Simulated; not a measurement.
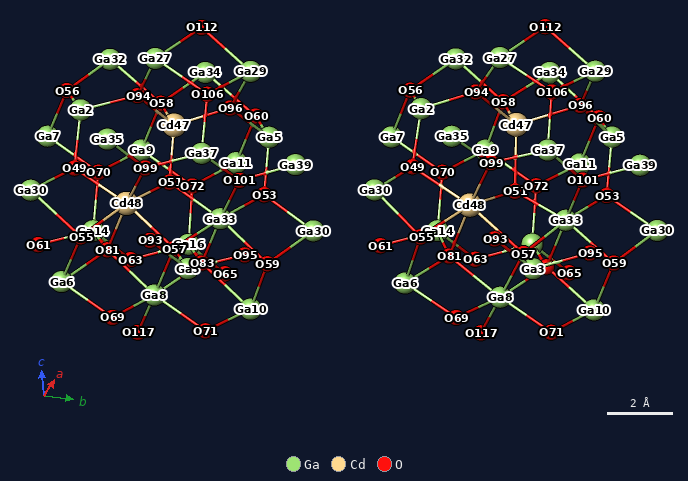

Two geometries of a defect cell of composition Ga46Cd2O72, drawn at one scale. One is the start of a relaxation, the other its converged end. Style: ball-and-stick. Shown: the atoms within 5.0 Å of the atom that moves most (axes of the cell of the calculation (origin shifted)), from a free direction.

Computed with DFT, PBEsol, PAW, plane waves. (plane-wave cutoff 420 eV; k-point mesh 1 × 1 × 1; mesh shifted by (0.25, 0.25, 0.25); no spin polarisation; atoms relaxed in a fixed cell; force threshold 0.03 eV/Å; at most 80 steps)

Q: Which of the two is the end point?

A: The right one is the relaxed one. O51 moves most: 0.34 Å roughly along [−2 1 −1]. Largest moves by element: O 0.34 Å, Ga 0.12 Å, Cd 0.08 Å. The lattice vectors keep their values. Near-neighbour distances that change, for instance: Cd47–O51 1.802 → 2.058 Å, Cd47–O96 1.832 → 2.085 Å, Cd48–O49 1.979 → 2.197 Å, Cd47–O58 1.886 → 2.085 Å. Among the angles between lasting bonds that change: Cd47–O51–Cd48 121.4° → 105.7°, Ga2–O94–Ga27 121.6° → 135.1°, Ga5–O96–Ga29 121.6° → 132.9°. After 6 accepted moves (7 points after the start) the energy has fallen by 4.708 eV per cell of the calculation. Largest force component: 5.8 eV/Å at the start, 0.013 eV/Å at the end. The line search rejected the trial step at point 5 of the run.

Cost: the PBEsol relaxation behind this (120 atoms in its input) took 31 s (wall time) on one NVIDIA H100 GPU, with 4 threads of AMD EPYC 7R13. Launch command: `dft run in.yaml --threads 4 --pin off --max-ram 42750MiB --runs-dir r --events-out ev --progress --plain --backend cuda --devices 0, --max-vram 37GiB`. The host was shared, and the program was a development build.
